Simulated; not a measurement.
System: TiSi4Mo, space group Cmmm (No. 65), 6 atoms in the cell.

```xyz
6
Lattice="2.2869 -4.0109 0.0000 2.2869 4.0109 0.0000 0.0000 0.0000 4.5432" Properties=species:S:1:pos:R:3 pbc="T T T"
Ti    0.0000    0.0000    0.0000
Si    2.2869    1.3618    0.0000
Si    2.2869   -2.6846    2.2716
Si    2.2869   -1.3618    0.0000
Si    2.2869    2.6846    2.2716
Mo    2.2869    0.0000    2.2716
```

Method: DFT r2SCAN, scalar-relativistic, plane waves, PAW, no spin polarisation, 10×10×8 k mesh.

What does the calculation give for the electronic structure? The path is Γ–Y–C0|Σ0–Γ–Z–A0|E0–T–Y|Γ–S–R–Z–T.

A metal: 3 bands cross the Fermi level along this path. At Y the nearest levels lie 0.88 eV below and 0.06 eV above the Fermi level. The density of states at the Fermi level is about 2.4 per eV and cell (mean within 0.25 eV), or 0.4 per atom. By projected weight, the states within 0.3 eV of the Fermi level are Ti 3d (45 %), Si 3p (30 %) and Mo 4d (20 %).

The structure is an invented one, so it need not be a known or stable phase.

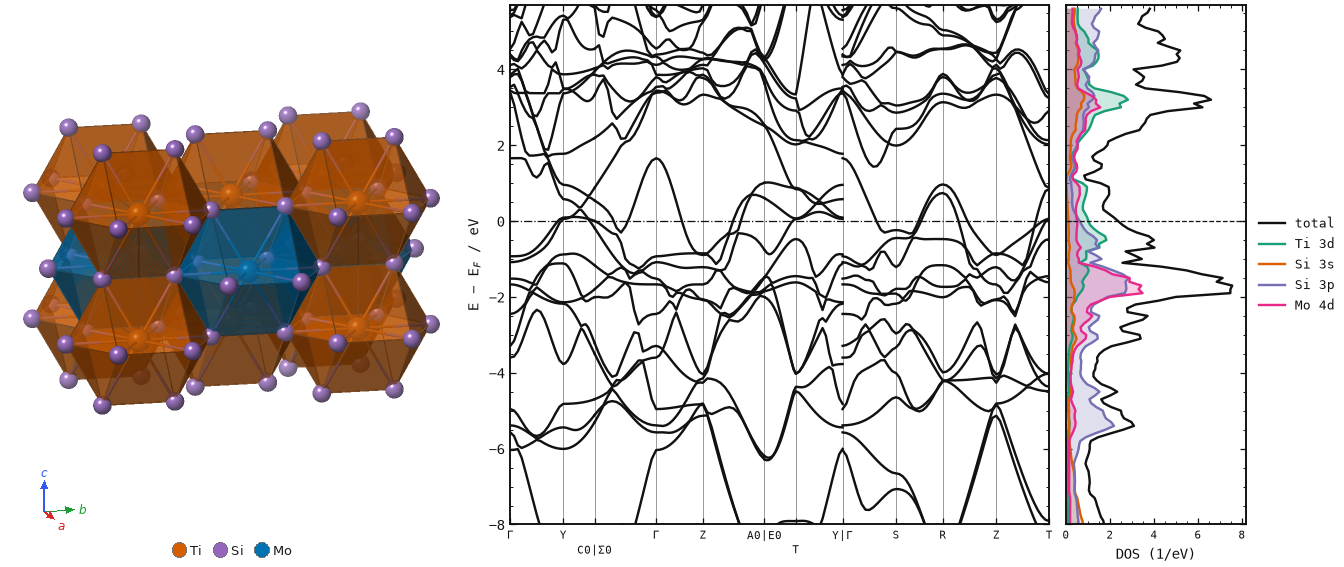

Band structure and density of states, beside the structure. Energies are counted from the Fermi level. The partial curves are projected on Löwdin-orthogonalised atomic shells.

The r2SCAN single point behind this (6 atoms in its input) took 25 s of wall time on 4 threads of Intel Xeon 6975P-C (Granite Rapids), with a peak memory of 1.1 GiB. The command was `dft run input.yaml --threads 4 --pin off --max-ram 8192MiB --backend cpu --events-out ev --progress --plain --runs-dir out`. The host was shared, and the program was a development build.
